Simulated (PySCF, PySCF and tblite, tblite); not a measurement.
# C4H10SSi: a path driven as ring inversion, and NMR exchange, part 2 of 2

PySCF and tblite. Atoms count from 0. The steps go on from the part before.

## Step 13: Shieldings, start: PBE0/pcSseg-1

Job settings and geometry (Å):

```
{"job": {"kind": "nmr", "xc": "PBE0", "basis": "pcSseg-1", "pop": false}, "charge": 0, "multiplicity": 1}
C     -1.476386     0.283380    -0.031779
C     -0.822402    -1.067540     0.254754
Si     0.877080    -1.247960    -0.584309
C      1.846715     0.326045    -0.136497
S      0.832275     1.773283    -0.582644
C     -0.633074     1.454406     0.449976
H     -1.651971     0.391960    -1.104321
H     -2.448141     0.333843     0.470274
H     -0.718597    -1.184465     1.336425
H     -1.491646    -1.861924    -0.078186
H      1.584107    -2.418384    -0.055843
H      0.726601    -1.296129    -2.039757
H      2.763742     0.430969    -0.709828
H      2.096388     0.409685     0.920570
H     -0.289018     1.299276     1.474142
H     -1.203271     2.382500     0.405614
```

What it wrote:

```text
coarse grid: 13792 points
cycle   1  E = -845.5576607060  dE =  4.852e-01  |g| = 3.569e-01  |ddm| = 3.581e+00
cycle   2  E = -845.5514311896  dE =  6.230e-03  |g| = 3.975e-01  |ddm| = 7.332e-01
cycle   3  E = -845.5923116642  dE = -4.088e-02  |g| = 4.899e-02  |ddm| = 3.962e-01
cycle   4  E = -845.5928915583  dE = -5.799e-04  |g| = 1.605e-02  |ddm| = 8.328e-02
cycle   5  E = -845.5929536339  dE = -6.208e-05  |g| = 4.978e-03  |ddm| = 2.713e-02
cycle   6  E = -845.5929592238  dE = -5.590e-06  |g| = 1.306e-03  |ddm| = 5.841e-03
final grid: 122224 points
cycle   7  E = -845.6314324890  dE = -2.759e-05  |g| = 8.395e-03  |ddm| = 2.682e-02
cycle   8  E = -845.6314182447  dE =  1.424e-05  |g| = 1.119e-02  |ddm| = 1.721e-02
cycle   9  E = -845.6314502045  dE = -3.196e-05  |g| = 5.139e-04  |ddm| = 1.067e-02
cycle  10  E = -845.6314502693  dE = -6.479e-08  |g| = 1.495e-04  |ddm| = 7.992e-04
cycle  11  E = -845.6314502743  dE = -5.001e-09  |g| = 5.465e-05  |ddm| = 1.755e-04
cycle  12  E = -845.6314502750  dE = -7.262e-10  |g| = 9.221e-06  |ddm| = 5.552e-05
converged SCF energy = -845.6314502750

GIAO shielding tensors (ppm)
atom      isotropic    diamagn.    paramagn.     s11        s22        s33       span
  0 C      154.713     246.633     -91.920    136.146    160.506    167.486     31.340
  1 C      174.782     250.993     -76.211    158.432    180.473    185.441     27.009
  2 Si     403.973     878.902    -474.929    376.577    408.067    427.275     50.698
  3 C      170.744     253.926     -83.182    150.562    174.362    187.308     36.746
  4 S      512.086    1055.683    -543.596    402.233    447.324    686.702    284.470
  5 C      147.250     249.341    -102.091    139.126    146.880    155.745     16.619
  6 H       29.937      30.259      -0.322     27.065     27.931     34.814      7.749
  7 H       29.385      29.689      -0.304     23.787     27.705     36.664     12.877
  8 H       30.994      31.121      -0.127     27.391     28.684     36.907      9.516
  9 H       30.731      29.781       0.949     25.890     27.837     38.465     12.575
 10 H       27.470      28.415      -0.946     24.146     24.632     33.631      9.485
 11 H       27.524      28.466      -0.942     24.401     25.305     32.866      8.466
 12 H       30.162      29.717       0.445     24.972     27.214     38.299     13.327
 13 H       29.670      30.774      -1.104     24.697     27.927     36.386     11.688
 14 H       29.435      31.015      -1.580     24.895     28.606     34.804      9.909
 15 H       29.194      29.811      -0.617     23.314     27.670     36.597     13.283
```

Wall time 23 s (1 thread of Intel Xeon Platinum 8488C, shared host); peak memory 0.87 GiB.

Key values: HOMO -6.17 eV, LUMO 0.73 eV; dipole 1.75 D.

## Step 14: Shieldings, saddle of leg 1: PBE0/pcSseg-1

Job settings and geometry (Å):

```
{"job": {"kind": "nmr", "xc": "PBE0", "basis": "pcSseg-1", "pop": false}, "charge": 0, "multiplicity": 1}
C     -1.527309     0.339945     0.106338
C     -0.935249    -1.027336    -0.279636
Si     0.947749    -1.203082    -0.051295
C      1.796359     0.414987    -0.591910
S      0.730214     1.887722    -0.417536
C     -0.539615     1.301485     0.750707
H     -1.931576     0.830010    -0.781973
H     -2.356958     0.197955     0.804014
H     -1.423341    -1.812153     0.299397
H     -1.177678    -1.237194    -1.322433
H      1.276634    -1.457307     1.358693
H      1.454665    -2.291960    -0.889691
H      2.070961     0.384329    -1.644542
H      2.704301     0.603595    -0.020387
H     -0.036761     0.859273     1.610625
H     -1.052395     2.209732     1.069630
```

What it wrote:

```text
coarse grid: 13792 points
cycle   1  E = -845.5502532386  dE =  4.722e-01  |g| = 3.541e-01  |ddm| = 3.600e+00
cycle   2  E = -845.5452295837  dE =  5.024e-03  |g| = 3.889e-01  |ddm| = 7.224e-01
cycle   3  E = -845.5843943921  dE = -3.916e-02  |g| = 4.846e-02  |ddm| = 3.946e-01
cycle   4  E = -845.5849629490  dE = -5.686e-04  |g| = 1.539e-02  |ddm| = 8.298e-02
cycle   5  E = -845.5850201204  dE = -5.717e-05  |g| = 4.394e-03  |ddm| = 2.597e-02
cycle   6  E = -845.5850244364  dE = -4.316e-06  |g| = 1.307e-03  |ddm| = 5.680e-03
final grid: 122224 points
cycle   7  E = -845.6235303045  dE = -2.515e-05  |g| = 8.176e-03  |ddm| = 2.449e-02
cycle   8  E = -845.6235172926  dE =  1.301e-05  |g| = 1.081e-02  |ddm| = 1.680e-02
cycle   9  E = -845.6235471316  dE = -2.984e-05  |g| = 4.709e-04  |ddm| = 1.034e-02
cycle  10  E = -845.6235471840  dE = -5.244e-08  |g| = 1.427e-04  |ddm| = 7.860e-04
cycle  11  E = -845.6235471887  dE = -4.656e-09  |g| = 4.795e-05  |ddm| = 1.647e-04
cycle  12  E = -845.6235471892  dE = -5.407e-10  |g| = 1.038e-05  |ddm| = 5.237e-05
converged SCF energy = -845.6235471892

GIAO shielding tensors (ppm)
atom      isotropic    diamagn.    paramagn.     s11        s22        s33       span
  0 C      159.914     244.505     -84.590    146.758    161.022    171.963     25.206
  1 C      183.635     251.028     -67.393    171.231    179.395    200.279     29.048
  2 Si     410.130     878.888    -468.757    383.658    410.865    435.868     52.210
  3 C      177.525     253.791     -76.266    159.753    173.256    199.566     39.812
  4 S      536.315    1055.537    -519.221    441.491    464.384    703.071    261.580
  5 C      153.011     250.656     -97.644    148.038    152.636    158.361     10.323
  6 H       29.902      29.874       0.028     25.625     28.482     35.598      9.974
  7 H       29.518      29.579      -0.060     23.597     28.195     36.763     13.166
  8 H       30.680      29.955       0.724     25.399     28.448     38.192     12.793
  9 H       30.504      30.193       0.310     25.548     28.381     37.582     12.034
 10 H       27.355      28.796      -1.441     24.221     24.966     32.878      8.656
 11 H       27.653      28.375      -0.722     24.344     25.044     33.570      9.226
 12 H       29.722      30.230      -0.508     24.236     27.496     37.433     13.197
 13 H       29.200      29.597      -0.397     22.934     27.422     37.245     14.311
 14 H       29.034      31.056      -2.023     25.365     27.459     34.277      8.912
 15 H       29.631      29.992      -0.362     23.634     27.983     37.276     13.642
```

Run time: 22 s. Hardware: 1 thread of Intel Xeon Platinum 8488C, shared host; peak memory 0.77 GiB.

This run: HOMO -6.18 eV, LUMO 0.60 eV; dipole 1.64 D.

## Step 15: Single-point energy, minimum 1: PBE0/pcSseg-1

Job settings and geometry (Å):

```
{"job": {"kind": "sp", "xc": "PBE0", "basis": "pcSseg-1", "pop": false}, "charge": 0, "multiplicity": 1}
C     -1.515387     0.237342     0.338847
C     -0.919562    -0.940341    -0.439409
Si     0.908161    -1.265105    -0.031603
C      1.795444     0.359493    -0.513550
S      0.581624     1.681907    -0.845754
C     -0.531604     1.383656     0.564708
H     -2.388015     0.614834    -0.199723
H     -1.855186    -0.104925     1.319810
H     -1.534555    -1.824402    -0.273225
H     -0.980931    -0.716384    -1.506981
H      1.104900    -1.514849     1.402101
H      1.428748    -2.372230    -0.834541
H      2.365729     0.259553    -1.433916
H      2.472038     0.725341     0.258196
H      0.112975     1.188560     1.422457
H     -1.061426     2.321058     0.732180
```

What it wrote:

```text
coarse grid: 13792 points
cycle   1  E = -845.5510884385  dE =  4.836e-01  |g| = 3.582e-01  |ddm| = 3.604e+00
cycle   2  E = -845.5433932264  dE =  7.695e-03  |g| = 4.048e-01  |ddm| = 7.501e-01
cycle   3  E = -845.5860902803  dE = -4.270e-02  |g| = 4.753e-02  |ddm| = 4.175e-01
cycle   4  E = -845.5866317703  dE = -5.415e-04  |g| = 1.525e-02  |ddm| = 8.709e-02
cycle   5  E = -845.5866873388  dE = -5.557e-05  |g| = 4.718e-03  |ddm| = 2.724e-02
cycle   6  E = -845.5866924408  dE = -5.102e-06  |g| = 1.334e-03  |ddm| = 6.374e-03
final grid: 122224 points
cycle   7  E = -845.6251013391  dE = -2.925e-05  |g| = 8.200e-03  |ddm| = 2.889e-02
cycle   8  E = -845.6250879973  dE =  1.334e-05  |g| = 1.090e-02  |ddm| = 1.689e-02
cycle   9  E = -845.6251182834  dE = -3.029e-05  |g| = 5.269e-04  |ddm| = 1.057e-02
cycle  10  E = -845.6251183518  dE = -6.844e-08  |g| = 1.486e-04  |ddm| = 9.180e-04
cycle  11  E = -845.6251183569  dE = -5.051e-09  |g| = 5.336e-05  |ddm| = 1.869e-04
cycle  12  E = -845.6251183576  dE = -6.739e-10  |g| = 1.210e-05  |ddm| = 5.939e-05
converged SCF energy = -845.6251183576
```

It took 11 s on 1 thread of Intel Xeon Platinum 8488C, shared host; peak memory 0.61 GiB.

This run: HOMO -6.18 eV, LUMO 0.47 eV; dipole 1.45 D.

Single-point energy, saddle of leg 2: PBE0/pcSseg-1:

Job settings and geometry (Å):

```
{"job": {"kind": "sp", "xc": "PBE0", "basis": "pcSseg-1", "pop": false}, "charge": 0, "multiplicity": 1}
C     -1.355135     0.211864     0.524465
C     -0.949990    -0.918066    -0.423323
Si     0.883286    -1.385875    -0.225136
C      1.807917     0.283076    -0.266993
S      0.689154     1.534907    -0.976365
C     -0.591764     1.531353     0.317178
H     -2.423616     0.408634     0.403915
H     -1.202216    -0.123326     1.553371
H     -1.594676    -1.776491    -0.232198
H     -1.141674    -0.603375    -1.450845
H      1.120447    -2.021238     1.076709
H      1.318540    -2.227197    -1.339957
H      2.677256     0.268865    -0.918437
H      2.124247     0.645327     0.710109
H     -0.094290     1.842394     1.237228
H     -1.267485     2.329147     0.010281
```

What it wrote:

```text
coarse grid: 13792 points
cycle   1  E = -845.5496208782  dE =  4.797e-01  |g| = 3.571e-01  |ddm| = 3.603e+00
cycle   2  E = -845.5420436369  dE =  7.577e-03  |g| = 4.032e-01  |ddm| = 7.425e-01
cycle   3  E = -845.5842799706  dE = -4.224e-02  |g| = 4.855e-02  |ddm| = 4.101e-01
cycle   4  E = -845.5848460934  dE = -5.661e-04  |g| = 1.538e-02  |ddm| = 8.541e-02
cycle   5  E = -845.5849018209  dE = -5.573e-05  |g| = 5.092e-03  |ddm| = 2.701e-02
cycle   6  E = -845.5849077873  dE = -5.966e-06  |g| = 1.326e-03  |ddm| = 6.473e-03
final grid: 122224 points
cycle   7  E = -845.6231821299  dE = -2.689e-05  |g| = 8.296e-03  |ddm| = 2.758e-02
cycle   8  E = -845.6231677619  dE =  1.437e-05  |g| = 1.114e-02  |ddm| = 1.730e-02
cycle   9  E = -845.6231994842  dE = -3.172e-05  |g| = 4.958e-04  |ddm| = 1.073e-02
cycle  10  E = -845.6231995436  dE = -5.938e-08  |g| = 1.567e-04  |ddm| = 8.285e-04
cycle  11  E = -845.6231995492  dE = -5.578e-09  |g| = 5.414e-05  |ddm| = 1.838e-04
cycle  12  E = -845.6231995499  dE = -7.183e-10  |g| = 1.031e-05  |ddm| = 6.079e-05
converged SCF energy = -845.6231995499
```

Run time: 11 s. Hardware: 1 thread of Intel Xeon Platinum 8488C, shared host; peak memory 0.61 GiB.

Key values: HOMO -6.17 eV, LUMO 0.64 eV; dipole 1.50 D.

## Step 16: Single-point energy, minimum 2: PBE0/pcSseg-1

Job settings and geometry (Å):

```
{"job": {"kind": "sp", "xc": "PBE0", "basis": "pcSseg-1", "pop": false}, "charge": 0, "multiplicity": 1}
C     -1.138497     0.265339     0.664056
C     -0.992044    -0.913202    -0.297740
Si     0.843563    -1.392304    -0.490695
C      1.786143     0.182357     0.014082
S      0.930767     1.566549    -0.807989
C     -0.681633     1.587363     0.065338
H     -2.188220     0.392148     0.947283
H     -0.581004     0.061370     1.581555
H     -1.569169    -1.756350     0.082179
H     -1.431906    -0.641808    -1.258618
H      1.203401    -2.475633     0.432606
H      1.165001    -1.709583    -1.880748
H      2.800344     0.211868    -0.373930
H      1.827179     0.385713     1.081859
H     -0.615639     2.350823     0.843141
H     -1.386870     1.925979    -0.694771
```

What it wrote:

```text
coarse grid: 13792 points
cycle   1  E = -845.5525837357  dE =  4.812e-01  |g| = 3.545e-01  |ddm| = 3.601e+00
cycle   2  E = -845.5465229316  dE =  6.061e-03  |g| = 3.947e-01  |ddm| = 7.308e-01
cycle   3  E = -845.5867296453  dE = -4.021e-02  |g| = 4.960e-02  |ddm| = 3.977e-01
cycle   4  E = -845.5873257116  dE = -5.961e-04  |g| = 1.568e-02  |ddm| = 8.549e-02
cycle   5  E = -845.5873841221  dE = -5.841e-05  |g| = 5.150e-03  |ddm| = 2.732e-02
cycle   6  E = -845.5873902023  dE = -6.080e-06  |g| = 1.270e-03  |ddm| = 6.035e-03
final grid: 122224 points
cycle   7  E = -845.6263946427  dE = -3.954e-05  |g| = 8.620e-03  |ddm| = 2.987e-02
cycle   8  E = -845.6263801270  dE =  1.452e-05  |g| = 1.142e-02  |ddm| = 1.763e-02
cycle   9  E = -845.6264133738  dE = -3.325e-05  |g| = 6.075e-04  |ddm| = 1.094e-02
cycle  10  E = -845.6264134664  dE = -9.263e-08  |g| = 1.525e-04  |ddm| = 9.621e-04
cycle  11  E = -845.6264134714  dE = -4.937e-09  |g| = 6.525e-05  |ddm| = 1.917e-04
cycle  12  E = -845.6264134724  dE = -1.035e-09  |g| = 1.230e-05  |ddm| = 6.913e-05
cycle  13  E = -845.6264134724  dE = -4.070e-11  |g| = 2.364e-06  |ddm| = 1.428e-05
converged SCF energy = -845.6264134724
```

Wall time 12 s (1 thread of Intel Xeon Platinum 8488C, shared host); peak memory 0.61 GiB.

This run: HOMO -6.10 eV, LUMO 0.66 eV; dipole 1.85 D.

Single-point energy, minimum 3: PBE0/pcSseg-1:

Job settings and geometry (Å):

```
{"job": {"kind": "sp", "xc": "PBE0", "basis": "pcSseg-1", "pop": false}, "charge": 0, "multiplicity": 1}
C     -1.161602     0.378768     0.692791
C     -1.005414    -0.972846    -0.006333
Si     0.756911    -1.216986    -0.695880
C      1.818721     0.082365     0.197330
S      1.171596     1.775174    -0.024381
C     -0.637384     1.521377    -0.161591
H     -2.219262     0.559270     0.907536
H     -0.633902     0.372175     1.649014
H     -1.260554    -1.766356     0.697244
H     -1.734097    -1.036275    -0.816509
H      1.285994    -2.544210    -0.372536
H      0.801259    -0.962113    -2.138757
H      2.833064     0.119212    -0.192474
H      1.882089    -0.108526     1.268600
H     -1.056365     2.477200     0.153697
H     -0.880077     1.360980    -1.213415
```

What it wrote:

```text
coarse grid: 13792 points
cycle   1  E = -845.5513221532  dE =  4.763e-01  |g| = 3.533e-01  |ddm| = 3.584e+00
cycle   2  E = -845.5464746763  dE =  4.847e-03  |g| = 3.880e-01  |ddm| = 7.137e-01
cycle   3  E = -845.5853087866  dE = -3.883e-02  |g| = 5.037e-02  |ddm| = 3.801e-01
cycle   4  E = -845.5859257174  dE = -6.169e-04  |g| = 1.646e-02  |ddm| = 8.262e-02
cycle   5  E = -845.5859908078  dE = -6.509e-05  |g| = 4.799e-03  |ddm| = 2.610e-02
cycle   6  E = -845.5859959274  dE = -5.120e-06  |g| = 1.335e-03  |ddm| = 5.491e-03
final grid: 122224 points
cycle   7  E = -845.6252192110  dE = -3.413e-05  |g| = 8.399e-03  |ddm| = 2.919e-02
cycle   8  E = -845.6252054947  dE =  1.372e-05  |g| = 1.111e-02  |ddm| = 1.677e-02
cycle   9  E = -845.6252370620  dE = -3.157e-05  |g| = 5.677e-04  |ddm| = 1.029e-02
cycle  10  E = -845.6252371393  dE = -7.733e-08  |g| = 1.548e-04  |ddm| = 8.655e-04
cycle  11  E = -845.6252371445  dE = -5.193e-09  |g| = 6.079e-05  |ddm| = 1.859e-04
cycle  12  E = -845.6252371454  dE = -8.820e-10  |g| = 1.137e-05  |ddm| = 6.191e-05
converged SCF energy = -845.6252371454
```

Run time: 11 s. Hardware: 1 thread of Intel Xeon Platinum 8488C, shared host; peak memory 0.61 GiB.

Key values: HOMO -6.14 eV, LUMO 0.62 eV; dipole 1.97 D.

## Step 17: Single-point energy, saddle of leg 4: PBE0/pcSseg-1

Job settings and geometry (Å):

```
{"job": {"kind": "sp", "xc": "PBE0", "basis": "pcSseg-1", "pop": false}, "charge": 0, "multiplicity": 1}
C     -1.292007     0.365600     0.673637
C     -1.064292    -0.947919    -0.071251
Si     0.760666    -1.266693    -0.532022
C      1.914819     0.148027     0.030225
S      1.130863     1.728446     0.512369
C     -0.601310     1.532419    -0.016464
H     -2.365388     0.569280     0.732612
H     -0.916569     0.289942     1.696603
H     -1.450965    -1.769707     0.532526
H     -1.661971    -0.934193    -0.985222
H      1.243076    -2.490961     0.115412
H      0.870933    -1.368583    -1.993431
H      2.628729     0.389456    -0.756618
H      2.488229    -0.155245     0.904937
H     -1.058151     2.483157     0.258661
H     -0.626662     1.426974    -1.101974
```

What it wrote:

```text
coarse grid: 13792 points
cycle   1  E = -845.5501008937  dE =  4.675e-01  |g| = 3.520e-01  |ddm| = 3.576e+00
cycle   2  E = -845.5466456010  dE =  3.455e-03  |g| = 3.801e-01  |ddm| = 6.966e-01
cycle   3  E = -845.5838262192  dE = -3.718e-02  |g| = 4.897e-02  |ddm| = 3.659e-01
cycle   4  E = -845.5844087996  dE = -5.826e-04  |g| = 1.596e-02  |ddm| = 7.785e-02
cycle   5  E = -845.5844702129  dE = -6.141e-05  |g| = 4.422e-03  |ddm| = 2.494e-02
cycle   6  E = -845.5844745061  dE = -4.293e-06  |g| = 1.320e-03  |ddm| = 5.335e-03
final grid: 122224 points
cycle   7  E = -845.6228406337  dE = -2.856e-05  |g| = 7.981e-03  |ddm| = 2.558e-02
cycle   8  E = -845.6228285167  dE =  1.212e-05  |g| = 1.051e-02  |ddm| = 1.551e-02
cycle   9  E = -845.6228566498  dE = -2.813e-05  |g| = 4.902e-04  |ddm| = 9.476e-03
cycle  10  E = -845.6228567077  dE = -5.795e-08  |g| = 1.447e-04  |ddm| = 7.686e-04
cycle  11  E = -845.6228567124  dE = -4.680e-09  |g| = 5.305e-05  |ddm| = 1.691e-04
cycle  12  E = -845.6228567131  dE = -6.664e-10  |g| = 1.062e-05  |ddm| = 5.285e-05
converged SCF energy = -845.6228567131
```

It took 9.7 s on 1 thread of Intel Xeon Platinum 8488C, shared host; peak memory 0.61 GiB.

Key values: HOMO -6.17 eV, LUMO 0.58 eV; dipole 1.74 D.

## Step 18: Kinetics and line shapes

Job settings and geometry (Å):

```
{"job": {"smiles": "C1C[SiH2]CSC1", "charge": 0, "mult": 1, "motion": "ring", "what": "6-membered ring", "atoms": [0, 1, 2, 3, 4, 5], "ring": [0, 1, 2, 3, 4, 5], "study": "path", "level": {"kind": "nmr", "xc": "PBE0", "basis": "pcSseg-1"}, "fields": [80, 100, 360], "first": 1, "seed": 635, "kind": "path"}, "charge": 0, "multiplicity": 1}
C     -1.476386     0.283380    -0.031779
C     -0.822402    -1.067540     0.254754
Si     0.877080    -1.247960    -0.584309
C      1.846715     0.326045    -0.136497
S      0.832275     1.773283    -0.582644
C     -0.633074     1.454406     0.449976
H     -1.651971     0.391960    -1.104321
H     -2.448141     0.333843     0.470274
H     -0.718597    -1.184465     1.336425
H     -1.491646    -1.861924    -0.078186
H      1.584107    -2.418384    -0.055843
H      0.726601    -1.296129    -2.039757
H      2.763742     0.430969    -0.709828
H      2.096388     0.409685     0.920570
H     -0.289018     1.299276     1.474142
H     -1.203271     2.382500     0.405614
```

What it wrote:

```text
stationary points (kcal/mol above the start)
  n  kind          group   xTB      DFT    lowest mode
  0  minimum      C1       0.00     0.00     123.1
  1  saddle       C1       4.62     5.03     -94.5
  2  intermediate C1       3.29     3.90      92.0
  3  saddle       C1       4.39     5.15     -87.2
  4  intermediate C1       3.28     3.10      52.4
  5  intermediate C1       2.79     3.85      79.7
  6  saddle       C1       3.84     5.53     -97.8
  7  minimum      C1      -0.00     0.00     122.6

GFN2-xTB energies: T/K, barrier G, reaction G (kcal/mol), k forward, k back (1/s)
 150.00     4.46    -0.00    5.1e+05   5.07e+05
 200.00     4.53    -0.00   2.24e+07   2.23e+07
 250.00     4.63    -0.00   2.16e+08   2.15e+08
 298.15     4.75    -0.00   9.26e+08   9.23e+08
 350.00     4.89    -0.00   2.82e+09   2.82e+09
 400.00     5.05    -0.00   6.28e+09   6.26e+09
 500.00     5.40    -0.00   1.91e+10    1.9e+10

PBE0/pcSseg-1 + D3(BJ) energies: T/K, barrier G, reaction G (kcal/mol), k forward, k back (1/s)
 150.00     5.44    -0.00   2.37e+04   2.36e+04
 200.00     5.52    -0.00   2.23e+06   2.22e+06
 250.00     5.62    -0.00   3.37e+07   3.36e+07
 298.15     5.74    -0.00   1.94e+08   1.93e+08
 350.00     5.88    -0.00   7.41e+08   7.39e+08
 400.00     6.04    -0.00   1.94e+09   1.93e+09
 500.00     6.40    -0.00    7.4e+09    7.4e+09
```

Barriers by level (kcal/mol; entropies in cal/(mol K)). Zero-point and thermal terms come from xTB in every row. ΔG‡ leaves symmetry out; the rate counts one path and all 3 saddles; effective ΔG‡, where given, is the barrier that would give that rate by Eyring's equation alone:

```tsv
level	ΔE‡	with zero-point	ΔH‡	ΔS‡	ΔG‡ (298 K)	ΔE of reaction	k at 298 K (1/s)	effective ΔG‡
GFN2-xTB	4.62	4.44	4.09	-2.2	4.75	0.00	9.3e+08	5.22
PBE0/pcSseg-1 + D3(BJ)	5.53	5.40	5.01	-2.4	5.74	0.00	1.9e+08	6.15
```

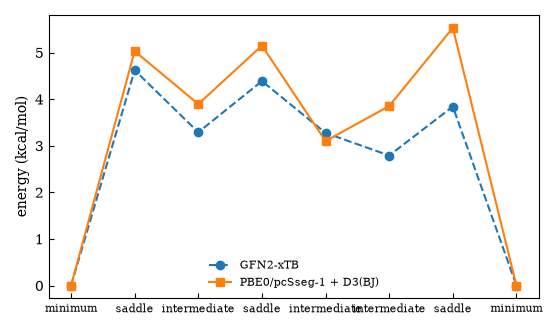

The xTB stationary points, at both levels.

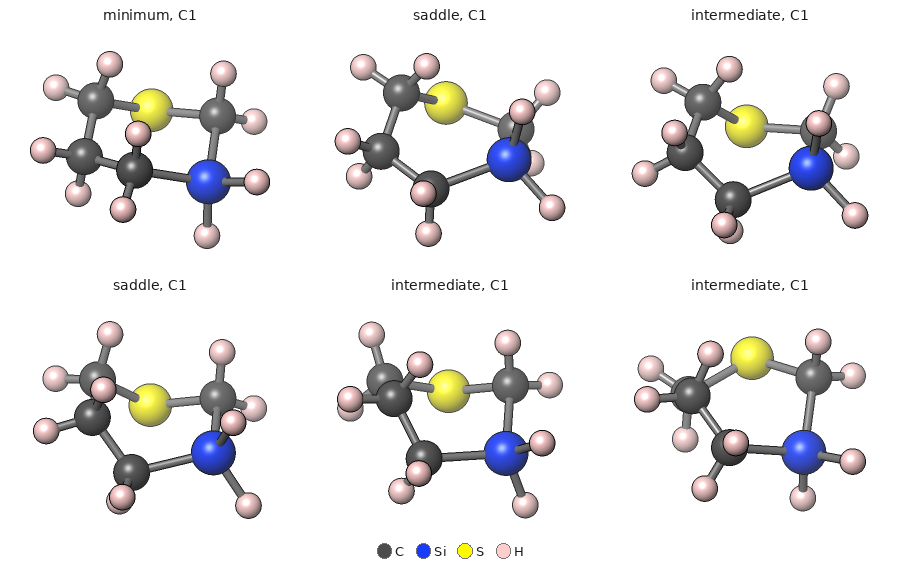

The stationary points in order.

Sites that the driver pairs across this motion, and where their lines would merge (no couplings; faster rotations or exchange between molecules can average them sooner):

```tsv
nucleus	sites: shielding (ppm)	proton frequency (MHz)	spread (Hz)	coalescence (K)	lines at 298 K
1H	H6: 29.94; H7: 29.39	360	198	123	1
1H	H12: 30.16; H13: 29.67	360	177	122	1
1H	H8: 30.99; H9: 30.73	360	95	119	1
1H	H14: 29.43; H15: 29.19	360	87	119	1
1H	H10: 27.47; H11: 27.52	360	20	111	1
```

## Step 19: Summary of results

The summary covers parts 1 to 2.

| quantity | value |
| --- | --- |
| barrier (PBE0/pcSseg-1 + D3(BJ)) | ΔE‡ 5.5, ΔG‡(298 K) 5.7 kcal/mol |
| barrier (GFN2-xTB) | ΔE‡ 4.6 kcal/mol |
| rate at 298 K | 1.9e+08 s⁻¹ |
| end of the path | the start, renumbered or mirrored |
| coalescence of 1H H6 | 123 K at 360 MHz |

DFT puts the top 5.5 kcal/mol above the start (xTB: 4.6); the rate from the DFT barrier is 1.9e+08 s⁻¹ at 298 K. An error of 1.4 kcal/mol changes that rate tenfold. The 1H lines of H6 and its partners, 198 Hz apart at 360 MHz, merge at 123 K, so by this path alone the exchange at 298 K is fast for them; other paths were not followed. It was not proven that each saddle links the two ends. Low legs of the path were not refined.
